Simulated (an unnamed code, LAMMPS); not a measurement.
# Liquid Mg at 900 K (70 atoms): cost and accuracy of settings

Aim: see how far forces, energy and pressure of liquid Mg at 900 K (70 atoms) move when the settings change, and what each change costs. A setting counts as converged where the r.m.s. difference of forces stays under 1 % of the r.m.s. force.

Main program and level: unnamed code; Kohn-Sham DFT, PBE, PAW (set soft_2), plane waves.

### Step 1. Starting point

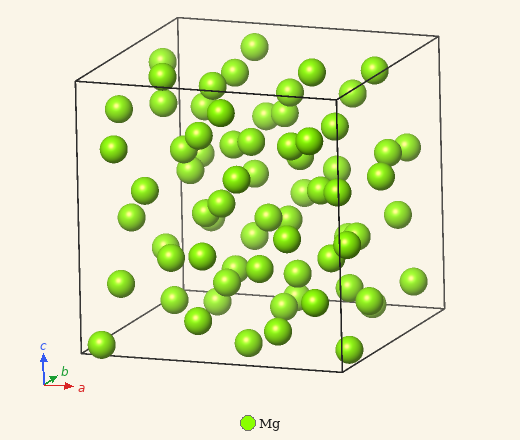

Start, viewed slightly off an axis; magnesium green. Some periodic images of atoms are drawn too.

The cell holds 70 atoms: 70 Mg. Its edges and angles: a = 12.073 Å, b = 12.073 Å, c = 12.073 Å, α = 90.0°, β = 90.0°, γ = 90.0°. 70 atoms (70 Mg) placed at random at 1.59 g/cm³, melted at 1150 K for 10 ps at fixed volume with the EAM Mg potential (Sun et al., Phys. Rev. B 73, 024116 (2006)). Snapshot at the end of a hold of 10 ps at 900 K and zero pressure.

Limits known from the start: The network of bonds at the start is that of the classical potential that made the cell, and needn't be the one that DFT or experiment would give.

### Step 2. The classical run that made the cell

A classical potential makes the cell.

This step: classical MD, EAM Mg potential (Sun et al., Phys. Rev. B 73, 024116 (2006)) (LAMMPS 22 Jul 2025 - Update 4).

File in.lmp:

```
# melt-quench of Mg70
units metal
atom_style atomic
boundary p p p
region box block 0 12.1145 0 12.1145 0 12.1145
create_box 1 box
mass 1 24.3050   # Mg
create_atoms 1 random 70 171238 NULL overlap 2.12 maxtry 2000
pair_style eam/fs
pair_coeff * * Mg_mm.eam.fs Mg
neigh_modify delay 0 every 1 check yes
thermo_style custom step time temp pe press density
thermo_modify norm yes
timestep 0.002
thermo 100
min_style cg
minimize 1e-4 1e-4 200 2000
reset_timestep 0
velocity all create 1150 171239 mom yes dist gaussian
fix lim all nve/limit 0.05
fix lan all langevin 1150 1150 0.2 171240 zero yes
thermo 500
run 1000 post no
unfix lim
unfix lan
thermo 833
fix md all nvt temp 1150 1150 0.2
run 5000 post no
unfix md
thermo 833
fix md all npt temp 1150 900 0.2 iso 0 0 2
run 2500 post no
unfix md
compute msd all msd com yes
thermo 1250
fix md all npt temp 900 900 0.2 iso 0 0 2
run 5000 post no
print "== T900: mean square displacement over the hold $(c_msd[4]:%.2f) A^2"
unfix md
uncompute msd
write_dump all custom T900.dump id type xs ys zs modify sort id
```

Started as:

```sh
$ lmp -in in.lmp -log none -nocite
```

Numbers of over 12 decimals in the logs are rounded to 6 here.

The log of the run:

```text
LAMMPS (22 Jul 2025 - Update 4)
Created orthogonal box = (0 0 0) to (12.1145 12.1145 12.1145)
Created 70 atoms
   Step          Time           Temp          PotEng         Press         Density
         0   0              0             -0.56051911     71017.696      1.5890086
        67   0.134          0             -1.4159293     -20328.07       1.5890086
Minimization stats:
  Stopping criterion = energy tolerance
  Energy initial, next-to-last, final =
    -0.560519112598341  -1.41581286201747  -1.41592927215151
  Force two-norm initial, final = 17.289291 0.16766016
  Iterations, force evaluations = 67 90
   Step          Time           Temp          PotEng         Press         Density
         0   0              1150          -1.4159293     -14166.177      1.5890086
       500   1              1043.1528     -1.2536393      7975.2734      1.5890086
[... 6 lines left out ...]
      3332   6.664          1148.9797     -1.248057       6246.4922      1.5890086
      4165   8.33           1393.2837     -1.2439656      7181.4993      1.5890086
      4998   9.996          1091.0439     -1.2434543      14265.919      1.5890086
      5831   11.662         1223.1229     -1.2723072      4521.1423      1.5890086
[... 1 line left out ...]
   Step          Time           Temp          PotEng         Press         Density
[... 5 lines left out ...]
   Step          Time           Temp          PotEng         Press         Density
[... 2 lines left out ...]
     10000   20             899.24397     -1.2669753      3532.1911      1.5845321
     11250   22.5           892.03589     -1.2928554     -5893.0452      1.5665536
     12500   25             947.18226     -1.2833722      3799.5947      1.5951204
     13500   27             862.22558     -1.2925784      1546.3106      1.6053533
== T900: mean square displacement over the hold 23.48 A^2
```

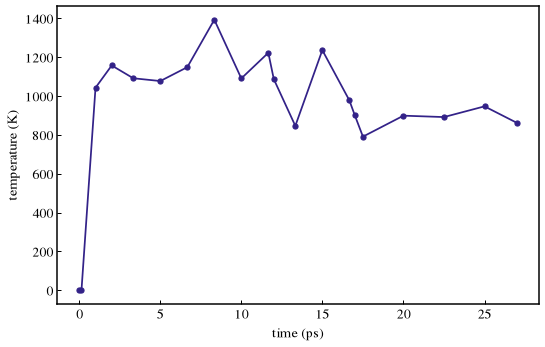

Temperature, plotted against time.

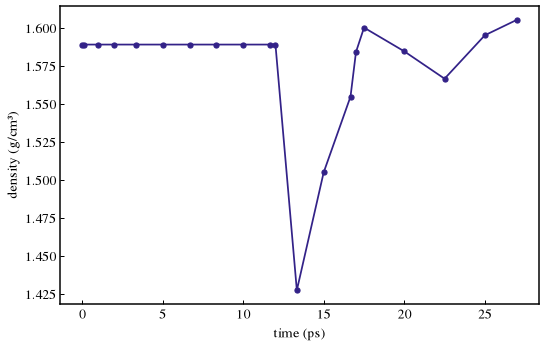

Density against time.

### Step 3. Plane-wave single point

The first run fixes the reference, at a cutoff of 420 eV.

File input.yaml:

```yaml
crystal:
  lattice:
    - [12.07325, 0.0, 0.0]
    - [0.0, 12.07325, 0.0]
    - [0.0, 0.0, 12.07325]
  atoms:
    - { symbol: Mg, position: [0.46624, 0.21044, 0.53343] }
    - { symbol: Mg, position: [0.33835, 0.98284, 0.66501] }
    - { symbol: Mg, position: [0.08349, 0.62789, 0.24904] }
    - { symbol: Mg, position: [0.75891, 0.37558, 0.99666] }
    - { symbol: Mg, position: [0.35405, 0.65105, 0.90345] }
    - { symbol: Mg, position: [0.74627, 0.79671, 0.81987] }
    - { symbol: Mg, position: [0.8006, 0.48035, 0.77601] }
    - { symbol: Mg, position: [0.39408, 0.18794, 0.78296] }
    - { symbol: Mg, position: [0.48506, 0.79379, 0.73049] }
    - { symbol: Mg, position: [0.90147, 0.62364, 0.95584] }
    - { symbol: Mg, position: [0.47158, 0.00192, 0.38833] }
    - { symbol: Mg, position: [0.9917, 0.09403, 0.44486] }
    - { symbol: Mg, position: [0.7711, 0.40546, 0.55729] }
    - { symbol: Mg, position: [0.28902, 0.15883, 0.33427] }
    - { symbol: Mg, position: [0.5516, 0.0088, 0.91864] }
    - { symbol: Mg, position: [0.12317, 0.53466, 0.80318] }
    - { symbol: Mg, position: [0.05225, 0.2825, 0.83493] }
    - { symbol: Mg, position: [0.71944, 0.25674, 0.75031] }
    - { symbol: Mg, position: [0.35214, 0.4387, 0.90486] }
    - { symbol: Mg, position: [0.96453, 0.79603, 0.1449] }
    - { symbol: Mg, position: [0.0092, 0.82324, 0.8791] }
    - { symbol: Mg, position: [0.77297, 0.87522, 0.03036] }
    - { symbol: Mg, position: [0.58513, 0.59691, 0.85935] }
    - { symbol: Mg, position: [0.53741, 0.67612, 0.37128] }
    - { symbol: Mg, position: [0.35638, 0.61052, 0.19178] }
    - { symbol: Mg, position: [0.92813, 0.66709, 0.6453] }
    - { symbol: Mg, position: [0.90394, 0.91228, 0.6061] }
    - { symbol: Mg, position: [0.9308, 0.45042, 0.15193] }
    - { symbol: Mg, position: [0.36555, 0.59267, 0.65404] }
    - { symbol: Mg, position: [0.70681, 0.12554, 0.10031] }
    - { symbol: Mg, position: [0.6004, 0.02463, 0.6739] }
    - { symbol: Mg, position: [0.08347, 0.18825, 0.2179] }
    - { symbol: Mg, position: [0.78043, 0.64055, 0.14489] }
    - { symbol: Mg, position: [0.66504, 0.92621, 0.25749] }
    - { symbol: Mg, position: [0.12082, 0.88878, 0.53531] }
    - { symbol: Mg, position: [0.91716, 0.19896, 0.60814] }
    - { symbol: Mg, position: [0.31072, 0.45033, 0.43189] }
    - { symbol: Mg, position: [0.60864, 0.20795, 0.30398] }
    - { symbol: Mg, position: [0.89553, 0.01339, 0.24453] }
    - { symbol: Mg, position: [0.99124, 0.43546, 0.61669] }
    - { symbol: Mg, position: [0.91001, 0.79586, 0.38642] }
    - { symbol: Mg, position: [0.19522, 0.41988, 0.11215] }
    - { symbol: Mg, position: [0.55581, 0.43692, 0.43536] }
    - { symbol: Mg, position: [0.07754, 0.00355, 0.03685] }
    - { symbol: Mg, position: [0.33014, 0.86674, 0.25249] }
    - { symbol: Mg, position: [0.4178, 0.3701, 0.2032] }
    - { symbol: Mg, position: [0.22199, 0.76734, 0.02767] }
    - { symbol: Mg, position: [0.53021, 0.28394, 0.009] }
    - { symbol: Mg, position: [0.94004, 0.22392, 0.02664] }
    - { symbol: Mg, position: [0.42932, 0.05501, 0.1363] }
    - { symbol: Mg, position: [0.66069, 0.8431, 0.52434] }
    - { symbol: Mg, position: [0.5176, 0.38223, 0.72383] }
    - { symbol: Mg, position: [0.1844, 0.77832, 0.73865] }
    - { symbol: Mg, position: [0.06463, 0.35118, 0.42225] }
    - { symbol: Mg, position: [0.83737, 0.5761, 0.35298] }
    - { symbol: Mg, position: [0.25008, 0.21236, 0.98393] }
    - { symbol: Mg, position: [0.87807, 0.03591, 0.83164] }
    - { symbol: Mg, position: [0.13285, 0.94866, 0.28819] }
    - { symbol: Mg, position: [0.66083, 0.44276, 0.23548] }
    - { symbol: Mg, position: [0.31168, 0.95237, 0.92421] }
    - { symbol: Mg, position: [0.17358, 0.65456, 0.53253] }
    - { symbol: Mg, position: [0.85406, 0.28471, 0.3423] }
    - { symbol: Mg, position: [0.13097, 0.02616, 0.75277] }
    - { symbol: Mg, position: [0.18814, 0.17431, 0.56997] }
    - { symbol: Mg, position: [0.36276, 0.80037, 0.49846] }
    - { symbol: Mg, position: [0.61892, 0.59613, 0.62837] }
    - { symbol: Mg, position: [0.51082, 0.80886, 0.05413] }
    - { symbol: Mg, position: [0.7673, 0.07968, 0.454] }
    - { symbol: Mg, position: [0.55845, 0.56166, 0.07922] }
    - { symbol: Mg, position: [0.25426, 0.39281, 0.67567] }
kpoints:
  mp_grid: { grid: [2, 2, 2] }
hamiltonian:
  xc: pbe
scf:
  occupations: { method: methfessel_paxton, width: 0.15 }
output:
  forces: true
  stress: true
  populations: true
  dos:
    method: { smearing: { sigma: 0.15 } }
    de: 0.1
    projected: { site_lists: { Mg: [Mg] } }
  eigenvalues: true
  bader: true
  write_density: true
  write_potential: true
  volumetric_format: npy
  elf: true
```

Started as:

```sh
$ dft run input.yaml --threads 8 --pin off --max-ram 15872MiB --backend cpu --events-out ev --progress --plain --runs-dir out
```

The log of the run:

```text
Engine: dft, x86_64-unknown-linux-gnu
Pseudopotentials: kind: paw
Pseudopotential: Mg, paw, valence charge 10, recommended cutoff 420 eV (normal), Mg.paw
[... 5 lines on functional and potentials left out ...]
Crystal: 70 atoms, lattice volume = 1759.838 Å³
Basis set: ecut = 420 eV, 34457 PW (Γ), exchange–correlation on 162×162×162 points (8 copies of the dense FFT grid, shifted against one another)
Bands: 420, of which v1, the nominal top of the filled ones, is band 350 counted from 1 (349 counted from 0)
Symmetry: 1 space group operations
Space group: P1 (ITA 1), of the structure as read, at distance tolerance 1.2e-4 Å
k-points: 8
[... 3 lines on functional and potentials left out ...]
Initial density: superposition of atomic densities (neutral atoms: chi_scale 0, normalization atom), corrected by the library's trained network
Initial wavefunctions: pseudopotential atomic-orbital guess
Functional: x = pbe(κ = 0.804, μ = 0.219515), c = pbe(β = 0.066725)
SCF iter   1: F=—  HF=-134650.035895 eV  |F-HF|=—  |Δ(HF+E_count)|=         —  Δρ=1.30e-3  dr2=3.59e-1  ethr=1.77e-3  ⟨swp⟩=10.0  Hψ=14101  notcnv=0
preconditioner: auto → Kerker (q_TF=auto, 2.340 Å⁻¹)  [metal: Δε(μ)=0.004 eV  Ē_g=4.560 eV  σ=0.150 eV  W_gap=0.02  n_scr=388 (ndim 8)  ℏωp=10.5 eV  f_vac=0.000  D(μ)=41.83/eV (n_scr^D=250)]
SCF iter   2: F=—  HF=-134650.034736 eV  |F-HF|=—  |Δ(HF+E_count)|=   1.16e-3  S|Δr|=    0.00e0  Δρ=9.55e-4  dr2=1.76e-1  ethr=5.13e-5  ⟨swp⟩=1.0  Hψ=3864  notcnv=0
SCF iter   3: F=—  HF=-134650.016040 eV  |F-HF|=—  |Δ(HF+E_count)|=   1.87e-2  S|Δr|=    0.00e0  Δρ=2.26e-4  dr2=5.56e-3  ethr=2.51e-5  ⟨swp⟩=2.0  Hψ=3375  notcnv=0
SCF iter   4: F=—  HF=-134650.015208 eV  |F-HF|=—  |Δ(HF+E_count)|=   8.32e-4  S|Δr|=    0.00e0  Δρ=1.12e-4  dr2=1.02e-3  ethr=7.94e-7  ⟨swp⟩=2.0  Hψ=3437  notcnv=0
SCF iter   5: F=—  HF=-134650.015059 eV  |F-HF|=—  |Δ(HF+E_count)|=   1.49e-4  S|Δr|=    0.00e0  Δρ=2.63e-5  dr2=4.14e-5  ethr=1.46e-7  ⟨swp⟩=2.0  Hψ=3549  notcnv=0
SCF iter   6: F=—  HF=-134650.016351 eV  |F-HF|=—  |Δ(HF+E_count)|=   1.29e-3  S|Δr|=    0.00e0  Δρ=1.02e-5  dr2=5.69e-6  ethr=5.91e-9  ⟨swp⟩=2.1  Hψ=5518  notcnv=0
SCF iter   7: F=—  HF=-134650.016350 eV  |F-HF|=—  |Δ(HF+E_count)|=   5.92e-7  S|Δr|=    0.00e0  Δρ=3.44e-6  dr2=8.88e-7  ethr=8.13e-10  ⟨swp⟩=2.0  Hψ=5373  notcnv=0
SCF iter   8: F=-134650.016350 eV  HF=-134650.016350 eV  |F-HF|=2.25e-8  |Δ(HF+E_count)|=   8.97e-8  S|Δr|=    0.00e0  Δρ=9.02e-7  dr2=4.62e-8  ethr=1.43e-11  ⟨swp⟩=12.2  Hψ=22423  notcnv=0
SCF 1 converged in 8 iterations: F = -134650.016350 eV  dr2 = 4.62e-8
  greatest PAW one-centre occupation: 1.000 electrons in one spin orbital (limit 2), on the Mg atom at site 11 (counted from 0), in its partial waves of l = 0
SCF converged after 8 iterations
Stability not checked: this state was not tested for a lower state beside it, because cold or Methfessel-Paxton smearing, or corrected tetrahedra, fill the levels in a way that the test cannot read (fill_not_monotonic; see scf.lower_state_search)
Free energy (F): -134650.016350 eV
Harris-Foulkes:  -134650.016350 eV  (|F-HF|=2.25e-8)
Internal energy: -134650.011589 eV  (E = F + TS)
E sigma→0 (E₀):  -134650.015160 eV
Entropy (-TS):   -0.004761 eV (-0.068 meV/atom)
Fermi energy:    4.877615 eV
Step filling:    the computed levels leave a gap of 0.0011 eV = 0.0 smearing widths at the electron count; against every level under it full and every level over it empty, smearing changes F+E_penalty+E_count by -9.271 meV and its σ→0 estimate by -8.081 meV
--- Per-component energies (eV) ---
  E_band       = -25595.002105
  E_kinetic    = 5221.753149
  E_local      = -118482.010080  (includes V_loc(G=0)·N_el)
  E_nonlocal   = 6710.288135
  E_hartree    = 42744.868597
  E_xc         = -1973.504649
  E_vxc        = -2545.513858  (∫ρ·V_xc dr)
  E_paw        = -20481.641766  (= ΣΔE_a)
  E_vpaw       = -1989.251865  (= ΣTr[D̂ρ^β])
  E_aug_tail   = -0.000205  (compensation charges beyond the density's cutoff)
  E_ewald      = -48389.764769
  E_smearing   = -0.004761  (= −TS)
  E_closure    = -0.000000  (closes the sum)
  Σ components = -134650.016350   (vs F -134650.016350, Δ=0.00e0)
--- Forces (eV/Å), atoms counted from 1 ---
  atom   1  Mg    -0.15165074     0.09697772     0.04366201
  atom   2  Mg     0.47544457     0.08317904    -0.45946758
  atom   3  Mg     0.58124602    -0.29559933     0.43232006
  atom   4  Mg    -0.32089678     0.34686973    -0.16010127
  atom   5  Mg     0.41119818     0.81093038    -0.38503381
  atom   6  Mg    -0.20302511    -0.18135383    -1.04647682
  atom   7  Mg     0.17437386     0.42277285     0.31834058
  atom   8  Mg    -0.06500036    -0.18654362     0.10119249
  atom   9  Mg     0.26100583     0.28328761     0.25983543
  atom  10  Mg     0.31322245    -0.26791568    -0.51353076
  atom  11  Mg     0.37455940     0.01734344     0.59936295
  atom  12  Mg     1.38718996    -0.69968063    -1.05708855
  atom  13  Mg    -0.48146375    -0.19233647    -0.72598989
  atom  14  Mg     0.18097948     0.25763035     0.12040138
[...]
atom  69  Mg    -0.47830100    -0.07706447    -0.19793011
  atom  70  Mg    -0.13722636    -0.87458406    -0.33132136
  max |Σ_I F_I| component: 1.10e-5 eV/Å
--- Stress (GPa, compression-positive) ---
        0.380691      -0.397582      -0.600695
       -0.397582       0.372978       0.265232
       -0.600695       0.265232       0.968977
  P = ⅓ Tr σ = 0.5742 GPa (5.742 kbar)
--- Band table (eV; the first three rows and the last of 8) ---
  k-point 0: bands = ["-71.4467", "-71.4270", "-71.4155", "-71.4151", [... 404 levels ...], "8.1182", "8.1447", "8.1462", "8.1959", "8.2140", "8.2682", "8.3032", "8.3391", "8.3543", "8.4312", "8.4550", "8.4994"]
[...]
--- Löwdin populations: 70 sites ---
  site symbol       q [e]
     0     Mg      9.4697
     1     Mg      9.4551
     2     Mg      9.5019
[...]
69     Mg      9.4914
  spilling = 0.052108 (of n_electrons = 700.000000)
--- Bader charges: 70 sites ---
  site symbol  charge [e]  shift [e]
     0     Mg      0.1437     0.0000
     1     Mg     -0.0568     0.0001
     2     Mg      0.0200     0.0002
[...]
69     Mg     -0.0970     0.0001
  estimated error of the sums over rays = 6.3e-4 e
```

The job ended after 2.9 min (8 threads of AMD EPYC 7R13 (Zen 3), shared host; peak memory 12 GiB).

The program notes that it cut back its work space to fit the memory limit.

Numbers from this run:

* free energy: -134650.0163 eV
* free energy per atom: -1923.5717 eV/atom
* SCF cycles: 8
* pressure: 0.5742 GPa
* r.m.s. force component: 0.4523 eV/Å
* longest force: 1.879 eV/Å
* Fermi energy: 4.878 eV
* levels partly filled by over 2 per cent: 39
* spilling of the projection: 0.05211

The r.m.s. force component of 0.45 eV/Å and the pressure of 0.57 GPa set the scale for the differences below.

### Step 4. Cutoff 250 eV

The basis is cut, and this run measures the price in accuracy. It goes from 420 to 250 eV.

input.yaml, the sections that differ from step 3:

```yaml
output:
  forces: true
  stress: true
  populations: true
  dos:
    method: { smearing: { sigma: 0.08 } }
    de: 0.1
    projected: { site_lists: { Mg: [Mg] } }
  eigenvalues: true
basis:
  ecutwfc: "250 eV"
# crystal, kpoints, hamiltonian, scf: as in step 3
```

The log of the run:

```text
Warning: basis.ecutwfc = 250 eV is below the records' recommended 420 eV, and the density's cutoff is lower with it unless basis.ecutrho_ratio is high enough to keep the records' density cutoff: compare with a run at a higher cutoff
[...]
Crystal: 70 atoms, lattice volume = 1759.838 Å³
Basis set: ecut = 250 eV, 15791 PW (Γ), exchange–correlation on 128×128×128 points (8 copies of the dense FFT grid, shifted against one another)
Bands: 420, of which v1, the nominal top of the filled ones, is band 350 counted from 1 (349 counted from 0)
Symmetry: 1 space group operations
[...]
k-points: 8
[...]
SCF iter   1: F=—  HF=-134635.970105 eV  |F-HF|=—  |Δ(HF+E_count)|=         —  Δρ=5.70e-3  dr2=4.62e-1  ethr=1.77e-3  ⟨swp⟩=9.4  Hψ=14389  notcnv=0
[...]
SCF iter   9: F=-134635.835314 eV  HF=-134635.835314 eV  |F-HF|=1.23e-8  |Δ(HF+E_count)|=   1.10e-8  S|Δr|=    0.00e0  Δρ=6.48e-7  dr2=2.47e-8  ethr=1.43e-11  ⟨swp⟩=9.2  Hψ=13781  notcnv=0
SCF 1 converged in 9 iterations: F = -134635.835314 eV  dr2 = 2.47e-8
[...]
SCF converged after 9 iterations
[...]
Free energy (F): -134635.835314 eV
[...]
Internal energy: -134635.830908 eV  (E = F + TS)
E sigma→0 (E₀):  -134635.834213 eV
Entropy (-TS):   -0.004406 eV (-0.063 meV/atom)
Fermi energy:    4.879537 eV
[...]
--- Forces (eV/Å), atoms counted from 1 ---
  atom   1  Mg    -0.15539075     0.09533433     0.04404127
  atom   2  Mg     0.48135610     0.08145826    -0.46446022
  atom   3  Mg     0.58609886    -0.29941172     0.43448178
  atom   4  Mg    -0.32554105     0.35127455    -0.16458932
  atom   5  Mg     0.40746516     0.81098915    -0.38293050
  atom   6  Mg    -0.20382466    -0.18141174    -1.05544370
  atom   7  Mg     0.17911530     0.42848245     0.32566489
  atom   8  Mg    -0.06533418    -0.19082400     0.10701794
  atom   9  Mg     0.26488839     0.28390237     0.26134249
  atom  10  Mg     0.31436047    -0.27582024    -0.51727813
  atom  11  Mg     0.37884288     0.01962413     0.60813724
  atom  12  Mg     1.39266356    -0.70347361    -1.05574562
  atom  13  Mg    -0.48613892    -0.19294125    -0.73278233
  atom  14  Mg     0.18606198     0.26074836     0.12321267
[...]
atom  69  Mg    -0.47564074    -0.07793176    -0.19976251
  atom  70  Mg    -0.13855966    -0.88414058    -0.33557518
  max |Σ_I F_I| component: 6.40e-5 eV/Å
--- Stress (GPa, compression-positive) ---
        0.386582      -0.395096      -0.599895
       -0.395096       0.379348       0.266503
       -0.599895       0.266503       0.976759
  P = ⅓ Tr σ = 0.5809 GPa (5.809 kbar)
--- Band table (eV; the first three rows and the last of 8) ---
[...]
--- Löwdin populations: 70 sites ---
  site symbol       q [e]
     0     Mg      9.4664
     1     Mg      9.4519
     2     Mg      9.4983
[...]
69     Mg      9.4883
  spilling = 0.052441 (of n_electrons = 700.000000)
```

Wall time 39 s (8 threads); peak memory 9.2 GiB; 4.8 min of CPU time.

The program notes that the cutoff lies under the one recommended for these potentials.

Forces differ from the reference by 3.8 meV/Å r.m.s., 0.84 % of their size, within a tolerance of 1 %; the energy by +203 meV/atom. The setting is coarser than the default on purpose.

[end of part 1 of 2]

[Logs are printed without paths, hosts, clocks, repeated set-up lines and the standing remarks that a program may print on its own settings, such as how far it seeks lower states.]

[Hosts, paths, dates, database ids (printed as entryN), source tags and the programs' standing remarks are cut or masked in the printed files.]
